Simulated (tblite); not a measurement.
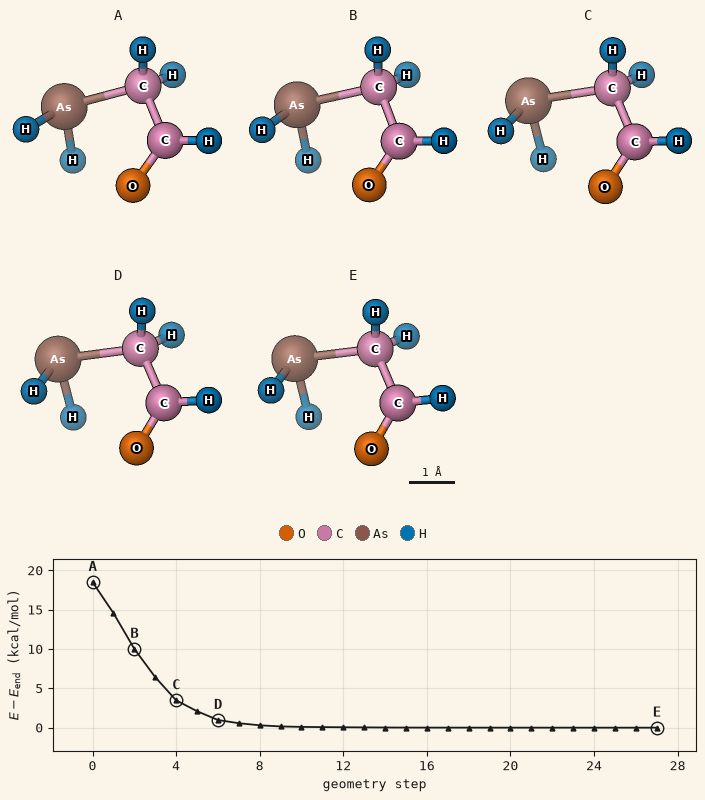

Frames of a relaxation of C$_{2}$H$_{5}$AsO, marked on the history of the run. A ball-and-stick model, seen at a tilt.

Theory: GFN2-xTB geometry optimisation, gas phase in tblite 0.8.0. 

Question: Describe the path.

Answer: The atom that moves furthest after the best rigid fit is an H atom (0.26 Å). By element the largest moves are H 0.26 Å, As 0.24 Å, O 0.12 Å, C 0.10 Å. Some distances before and after: As–O 2.728 → 3.084 Å, As–H 1.578 → 1.494 Å, C–O 1.253 → 1.198 Å, As–C 1.960 → 1.987 Å. Bond angles that change, for instance: H–As–H 107.2° → 89.9°, C–As–H 108.4° → 94.1°, C–As–H 106.7° → 94.0°. The energy falls by 18.5 kcal/mol in 27 geometry steps. From step 0 to 2: the As atom moves most (0.07 Å), energy −8.50 kcal/mol. From step 2 to 4: the As atom moves most (0.14 Å), energy −6.54 kcal/mol. From step 4 to 6: H atoms move most (0.09 Å), energy −2.50 kcal/mol. From step 6 to 27: an H atom moves most (0.06 Å), energy −0.98 kcal/mol.

```csv
step,"E − E(0), kcal/mol"
0,0.00
1,-3.94
2,-8.50
3,-12.10
4,-15.04
5,-16.43
6,-17.54
7,-17.96
8,-18.22
9,-18.36
10,-18.42
11,-18.45
12,-18.47
13,-18.49
14,-18.50
15,-18.51
16,-18.51
17,-18.52
18,-18.52
19,-18.52
20,-18.52
21,-18.52
22,-18.52
23,-18.52
24,-18.52
25,-18.52
26,-18.52
27,-18.52
```
